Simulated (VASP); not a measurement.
# Band edges against the vacuum: InSb(110), part 3 of 3

Aim: ionisation energy and electron affinity of InSb(110), from a slab and a bulk run lined up through core potentials.

VASP 6.6.1; PBEsol; plane waves and PAW (In, Sb).

So far, gap on the k-mesh (eV): step 4 (relaxing the slab) 0.278.

## Step 5: Vacuum level and density of states

A static run writes the electrostatic potential without exchange and correlation (LVHAR), which is flat in the vacuum and gives the level to count from. The dipole correction cancels the field that unlike faces would set up across the vacuum.

File INCAR:

```
SYSTEM = InSb
PREC = Normal
ENCUT = 320
EDIFF = 1E-06
NELM = 120
ISMEAR = 0
SIGMA = 0.03
LREAL = Auto
ALGO = Fast
GGA = PS
NBANDS = 54
LORBIT = 11
LWAVE = .FALSE.
LCHARG = .TRUE.
KPAR = 2
LASPH = .TRUE.
IDIPOL = 3
LDIPOL = .TRUE.
DIPOL = 0.5 0.5 0.5
LVHAR = .TRUE.
LVACPOTAV = .TRUE.
NEDOS = 1500
```

File POSCAR:

```
InSb
1.0
    4.6314389722      0.0000000000      0.0000000000
    0.0000000000      6.5498438078      0.0000000000
    0.0000000000      0.0000000000     34.5257558888
In Sb
9 9
Direct
    0.0000000000      0.0623965858      0.2481593629
    0.5000000000      0.4804382840      0.2948790193
    0.0000000000      0.9897774076      0.3665048626
    0.5000000000      0.4902648080      0.4317907518
    0.0000000000      0.9941234050      0.5000000000
    0.5000000000      0.4902648080      0.5682092482
    0.0000000000      0.9897774076      0.6334951374
    0.5000000000      0.4804382840      0.7051209807
    0.0000000000      0.0623965858      0.7518406371
    0.0000000000      0.7320757528      0.2999035631
    0.5000000000      0.2688169487      0.2227973497
    0.0000000000      0.7405900901      0.4333466442
    0.5000000000      0.2413341927      0.3642505277
    0.0000000000      0.7405900901      0.5666533558
    0.5000000000      0.2444884558      0.5000000000
    0.0000000000      0.7320757528      0.7000964369
    0.5000000000      0.2413341927      0.6357494723
    0.5000000000      0.2688169487      0.7772026503
```

File KPOINTS:

```
Automatic mesh
0
Gamma
5 4 1
0 0 0
```

File KPOINTS_OPT:

```
Line mode
14
Line-mode
Reciprocal
  0.00000000   0.00000000   0.00000000 GAMMA
  0.50000000   0.00000000   0.00000000 X

  0.50000000   0.00000000   0.00000000 X
  0.50000000   0.50000000   0.00000000 S

  0.50000000   0.50000000   0.00000000 S
  0.00000000   0.50000000   0.00000000 Y

  0.00000000   0.50000000   0.00000000 Y
  0.00000000   0.00000000   0.00000000 GAMMA

  0.00000000   0.00000000   0.00000000 GAMMA
  0.50000000   0.50000000   0.00000000 S
```

PAW data sets: In and Sb (PBE family, release 64).

On the command line:

```bash
$ mpirun -np 4 vasp_std
```

Output:

```text
[banner, memory and clock lines left out]
running    4 mpi-ranks, on    1 nodes
 distrk:  each k-point on    2 cores,    2 groups
 distr:  one band on    1 cores,    2 groups

 POSCAR found type information on POSCAR InSb
 POSCAR found :  2 types and      18 ions
 [... a notice as in an earlier step ...]

 LDA part: xc-table for (Slater+PW92), standard interpolation
 POSCAR, INCAR and KPOINTS ok, starting setup
 FFT: planning ... GRIDC
 FFT: planning ... GRID_SOFT
 FFT: planning ... GRID
 WAVECAR not read
 entering main loop
       N       E                     dE             d eps       ncg     rms          rms(c)
DAV:   1     0.285467655120E+03    0.28547E+03   -0.16200E+04   972   0.647E+02
DAV:   2    -0.356021505920E+02   -0.32107E+03   -0.30914E+03  1256   0.133E+02
DAV:   3    -0.674002742188E+02   -0.31798E+02   -0.31336E+02  1216   0.443E+01
DAV:   4    -0.686890414909E+02   -0.12888E+01   -0.12849E+01  1296   0.102E+01
DAV:   5    -0.687378485018E+02   -0.48807E-01   -0.48790E-01  1360   0.223E+00    0.120E+01
RMM:   6    -0.676166770672E+02    0.11212E+01   -0.92075E-01   994   0.201E+00    0.692E+00
RMM:   7    -0.672442749902E+02    0.37240E+00   -0.16180E+00  1119   0.263E+00    0.954E-01
RMM:   8    -0.672237603129E+02    0.20515E-01   -0.15590E-01  1096   0.124E+00    0.534E-01
RMM:   9    -0.672277939216E+02   -0.40336E-02   -0.34651E-02  1278   0.597E-01    0.328E-01
RMM:  10    -0.672298764041E+02   -0.20825E-02   -0.70604E-03  1255   0.268E-01    0.102E-01
RMM:  11    -0.672301445734E+02   -0.26817E-03   -0.18069E-03  1390   0.123E-01    0.677E-02
RMM:  12    -0.672305283957E+02   -0.38382E-03   -0.39101E-04  1180   0.565E-02    0.208E-02
RMM:  13    -0.672307209902E+02   -0.19259E-03   -0.11588E-04  1291   0.311E-02    0.992E-03
RMM:  14    -0.672309112660E+02   -0.19028E-03   -0.68413E-05  1149   0.193E-02    0.969E-03
RMM:  15    -0.672309597621E+02   -0.48496E-04   -0.15797E-05  1101   0.104E-02    0.368E-03
RMM:  16    -0.672309944249E+02   -0.34663E-04   -0.12705E-05  1070   0.750E-03    0.459E-03
RMM:  17    -0.672310141031E+02   -0.19678E-04   -0.62831E-06  1014   0.529E-03    0.358E-03
RMM:  18    -0.672310333283E+02   -0.19225E-04   -0.20281E-06   917   0.315E-03    0.161E-03
RMM:  19    -0.672310401208E+02   -0.67925E-05   -0.12501E-06   910   0.225E-03    0.129E-03
RMM:  20    -0.672310562437E+02   -0.16123E-04   -0.70841E-07   777   0.166E-03    0.539E-04
RMM:  21    -0.672310623443E+02   -0.61006E-05   -0.23953E-07   570   0.959E-04    0.312E-04
RMM:  22    -0.672310646601E+02   -0.23157E-05   -0.90481E-08   473   0.816E-04    0.117E-04
RMM:  23    -0.672310651893E+02   -0.52918E-06   -0.15479E-08   360   0.705E-04
|                                                                             |
|           W    W    AA    RRRRR   N    N  II  N    N   GGGG   !!!           |
|           W    W   A  A   R    R  NN   N  II  NN   N  G    G  !!!           |
|           W    W  A    A  R    R  N N  N  II  N N  N  G       !!!           |
|           W WW W  AAAAAA  RRRRR   N  N N  II  N  N N  G  GGG   !            |
|           WW  WW  A    A  R   R   N   NN  II  N   NN  G    G                |
|           W    W  A    A  R    R  N    N  II  N    N   GGGG   !!!           |
|                                                                             |
|     Did not find any points to average over, which means that no vacuum     |
|     field-free region was found. Please increase the size of  your cell     |
|     in the dimension of the dipole correction to obtain accurate            |
|     workfunction values.                                                    |
|                                                                             |

   1 F= -.67231065E+02 E0= -.67231065E+02  d E =-.159044E-11
 Start KPOINTS_OPT (optional k-point list driver)
k-point batch [1-9\70]
       N       E                     dE             ncg
DAV:   1     0.679314133243E+03   -0.19770E+04      972
DAV:   2    -0.216669780231E+04   -0.28460E+04     1200
DAV:   3    -0.245864464133E+04   -0.29195E+03     1216
DAV:   4    -0.247040874091E+04   -0.11764E+02     1296
DAV:   5    -0.247082946060E+04   -0.42072E+00     1336
DAV:   6    -0.247084988503E+04   -0.20424E-01     1362
DAV:   7    -0.247085066282E+04   -0.77779E-03     1352
DAV:   8    -0.247085070095E+04   -0.38124E-04     1298
DAV:   9    -0.247085070299E+04   -0.20450E-05     1040
DAV:  10    -0.247085070309E+04   -0.93242E-07      786
[...]
k-point batch [64-70\70]
       N       E                     dE             ncg
DAV:   1     0.152880642985E+04   -0.85758E+04      756
DAV:   2    -0.637564337847E+03   -0.21664E+04     1024
DAV:   3    -0.840198543477E+03   -0.20263E+03      912
DAV:   4    -0.847789813426E+03   -0.75913E+01     1056
DAV:   5    -0.848066740755E+03   -0.27693E+00     1000
DAV:   6    -0.848079908346E+03   -0.13168E-01     1056
DAV:   7    -0.848080786016E+03   -0.87767E-03     1056
DAV:   8    -0.848080814328E+03   -0.28312E-04      952
DAV:   9    -0.848080815547E+03   -0.12187E-05      768
DAV:  10    -0.848080815644E+03   -0.97426E-07      640
```

It took 2.2 min on 4 MPI ranks of Intel Xeon 6975P-C (Granite Rapids), shared host; peak memory 1.4 GiB; 7.9 min of CPU time.

From OUTCAR (step 5):

```text
   NELECT =      72.0000    total number of electrons

 dipolmoment           0.000000      0.000000      0.000000 electrons x Angstroem

 E-fermi :   0.5756

 k-point     1 :       0.0000    0.0000    0.0000
  band No.  band energies     occupation
    ...
     32       0.1356      2.00000
     33       0.1490      2.00000
     34       0.2113      2.00000
     35       0.3430      2.00000
     36       0.4409      2.00000
     37       0.7193      0.00000
     38       1.4480      0.00000
     39       1.6191      0.00000
     40       1.6866      0.00000
     41       1.7621      0.00000
    ...

  Total       -2.2280522     -1.8838541     -0.9523478      0.0000000      0.0000000      0.0000000
  in kB       -3.4083631     -2.8818260     -1.4568541      0.0000000      0.0000000      0.0000000
  external PRESSURE =      -2.5823478 kB  Pullay stress =       0.0000000 kB

 POSITION                                       TOTAL-FORCE (eV/Angst)
 -----------------------------------------------------------------------------------
      0.00000      0.40869      8.56789         0.000000     -0.002548     -0.007353
      2.31572      3.14680     10.18092        -0.000000      0.019937      0.009254
      0.00000      6.48289     12.65386        -0.000000     -0.000764      0.002587
      2.31572      3.21116     14.90790        -0.000000     -0.014132      0.020415
      0.00000      6.51135     17.26288        -0.000000      0.003343     -0.000000
      2.31572      3.21116     19.61785        -0.000000     -0.014132     -0.020415
      0.00000      6.48289     21.87190        -0.000000     -0.000764     -0.002587
      2.31572      3.14680     24.34483        -0.000000      0.019937     -0.009254
      0.00000      0.40869     25.95787         0.000000     -0.002548      0.007353
      0.00000      4.79498     10.35440         0.000000      0.004433      0.003441
      2.31572      1.76071      7.69225         0.000000     -0.002219      0.020669
      0.00000      4.85075     14.96162        -0.000000     -0.013612     -0.007098
      2.31572      1.58070     12.57602        -0.000000      0.005957      0.011344
      0.00000      4.85075     19.56414        -0.000000     -0.013612      0.007098
      2.31572      1.60136     17.26288        -0.000000      0.002553     -0.000000
      0.00000      4.79498     24.17136         0.000000      0.004433     -0.003441
      2.31572      1.58070     21.94973        -0.000000      0.005957     -0.011344
      2.31572      1.76071     26.83351         0.000000     -0.002219     -0.020669
 -----------------------------------------------------------------------------------
    total drift:                                0.000000      0.016530     -0.000000

  FREE ENERGIE OF THE ION-ELECTRON SYSTEM (eV)
  ---------------------------------------------------
  free  energy   TOTEN  =       -67.2310651893 eV

  energy  without entropy=      -67.2310651893  energy(sigma->0) =      -67.23106519

 vacuum level on the upper side and lower side of the slab         4.953         4.953

[... 7 parts as in an earlier step ...]

[... 10 further parts left out ...]
```

This step gave:

```yaml
electronic_cycles: 23
fermi_energy: 0.5756 eV
least_gap_on_mesh_and_path: 0.2784 eV
least_direct_gap_on_mesh_and_path: 0.2784 eV
vacuum_levels: 4.953, 4.953 eV
ionisation_potentials_of_the_upper_and_lower_face: 4.512, 4.512 eV
electron_affinities_of_the_upper_and_lower_face: 4.234, 4.234 eV
```

The electronic bands at the labelled points (eV, zero at the valence-band top; v1 is the highest filled band, c1 the lowest empty one):

```
point     v4     v3     v2     v1    c1    c2    c3    c4
    Γ  -0.29  -0.23  -0.10   0.00  0.28  1.01  1.18  1.25
    X  -1.45  -1.17  -1.09  -0.94  0.68  0.70  1.29  1.46
    S  -1.13  -1.06  -0.78  -0.75  0.52  0.95  1.08  1.82
    Y  -0.91  -0.88  -0.84  -0.80  0.52  0.67  0.77  1.07
    Γ  -0.29  -0.23  -0.10   0.00  0.28  1.01  1.18  1.25
    S  -1.13  -1.06  -0.78  -0.75  0.52  0.95  1.08  1.82
```

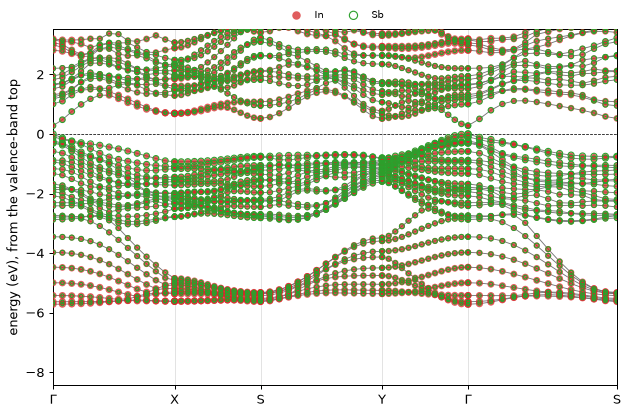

Electronic bands along the path; dots are coloured as in the legend, and their area grows with the weight.

The planar average of the electrostatic potential oscillates, so the rows of the table below give means over windows of 2.37 Å about each position, cut where the curve ends. Its maxima inside the range that stand out by 2 % of the span (Å: eV): 9.1: -1.45, 11.4: 0.975, 13.8: 0.716, 16.1: 0.861, 18.4: 0.861, 20.7: 0.716, 23.1: 0.975, 25.5: -1.45. Its minima: 7.9: -6.00, 10.2: -8.35, 12.6: -8.17, 15.0: -8.18, 17.3: -8.20, 19.5: -8.18, 21.9: -8.17, 24.3: -8.35, 26.6: -6.00.

Zero at the Fermi level. Table of planar average of the electrostatic potential by height; means over each step:

```
height (Å)  planar average of the electrostatic potential (eV)
      1.19                                                4.38
      3.56                                                4.38
      5.93                                                3.57
      8.29                                               -3.36
     10.67                                               -3.94
     13.04                                               -3.72
     15.41                                               -3.74
     17.77                                               -3.75
     20.14                                               -3.75
     22.52                                               -3.78
     24.89                                               -4.47
     27.25                                               -1.37
     29.62                                                4.32
     32.00                                                4.38
     34.37                                                4.38
```

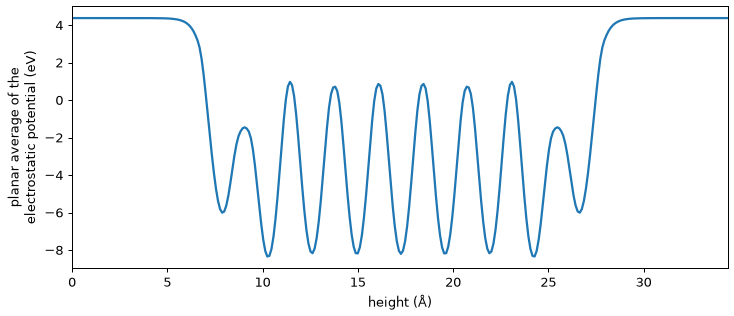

Planar average of the electrostatic potential, plotted against height.

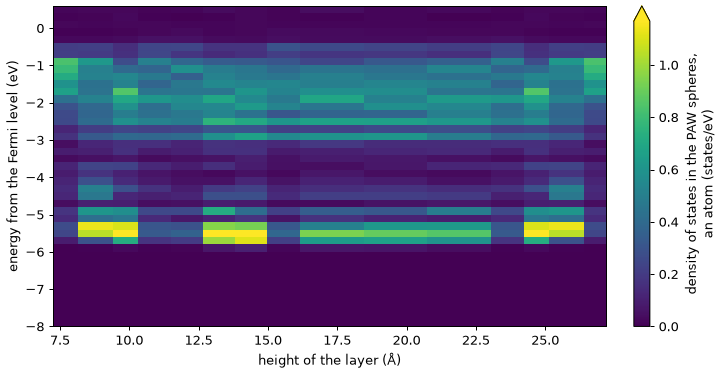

Density of states in the PAW spheres, an atom over height of the layer and energy from the Fermi level.

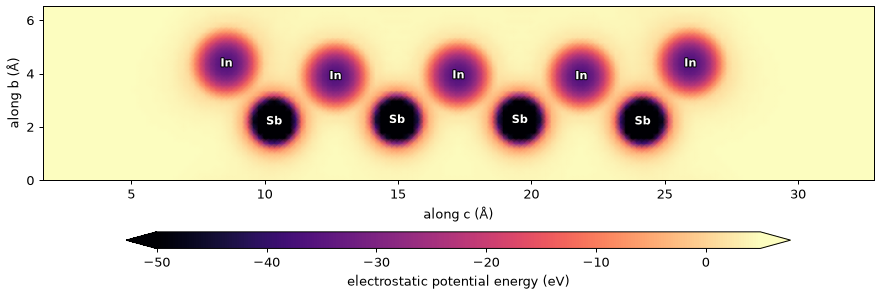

Electrostatic potential energy in the cb plane at fractional x = 0.000, with atoms of In and Sb within 0.2 Å of it. With pseudopotentials it is smooth inside the atoms' cores, unlike the true potential. The map starts off the cell's origin, so that atoms lie inside it. The far vacuum is left out of the map.

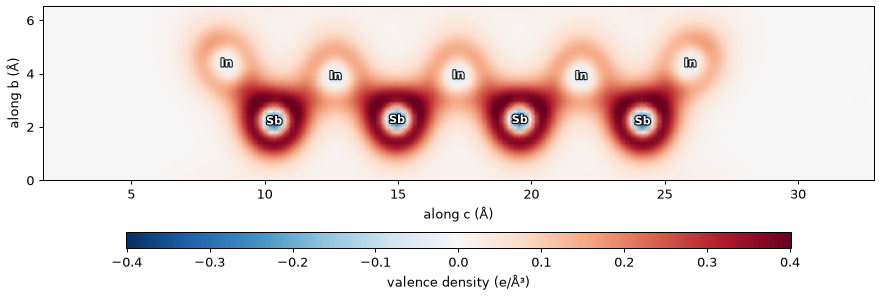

Valence density in the cb plane at fractional x = 0.000, with atoms of In and Sb within 0.2 Å of it. It is the smooth field of the valence electrons, not physical close to the nuclei. The map starts off the cell's origin, so that atoms lie inside it. The far vacuum is left out of the map.

The map of layer states is cut here 0.5 eV above the Fermi level, so it leaves out the states above that.

The vacuum level lies 4.51 eV above the highest filled level at the upper face; both faces agree, as the slab has next to no dipole.

The program found no field-free point at its default tolerance, but its printed level agrees with the flat part of the planar average.

## Step 6: Lining up bulk and slab

This step: band edges against the vacuum, PBEsol; plane waves and PAW (VASP 6.6.1).

No new run; the numbers come from the runs before.

This step gave:

- ionisation energy: 4.478 eV
- offset spread: 0.009500 eV
- bulk gap: 0 eV
- slab gap: 0.2784 eV
- buckling: 0.8756 Å
- tilt: 32.93 degree
- surface energy, relaxed: 0.4626 J/m²

The averaged core potentials of the four middle atoms lie -3.219 eV from those of the bulk run. The Fermi level of the gapless bulk (3.693 eV), moved by that offset, is taken from the upper vacuum level (4.953 eV).

## Step 7: Outcome

```
ionisation energy       : 4.48 eV
buckling                : 0.876 Å
surface energy, relaxed : 0.463 J/m²
```

The bulk Fermi level lies 4.48 eV below the vacuum of InSb(110); the bulk gap is closed at this level, so no affinity is given. The top layer buckles by 0.88 Å, a tilt of 33°, with Sb outermost, as the anion takes the dangling-bond electrons and the cation flattens towards sp². The surface costs 0.46 J/m². The offsets of the four middle atoms spread by 0.01 eV; a shift common to all four would not show in it. One thickness was run. Semilocal band edges put the valence top too high and the gap too small. Spin-orbit coupling, left out here, would raise the valence top further.

[Lines on the potential files, build, host, timing and source positions are cut from VASP's logs without a mark.]

[Logs are printed without paths, hosts, clocks, repeated set-up lines and the standing remarks that a program may print on its own settings, such as how far it seeks lower states.]

[Hosts, paths, dates, database ids (printed as entryN), source tags and the programs' standing remarks are cut or masked in the printed files.]

[Runs that stopped without an error message from VASP are left out.]

[In band tables of VASP the shares of atoms and orbitals are scaled to a sum of 1 inside the atoms' spheres.]
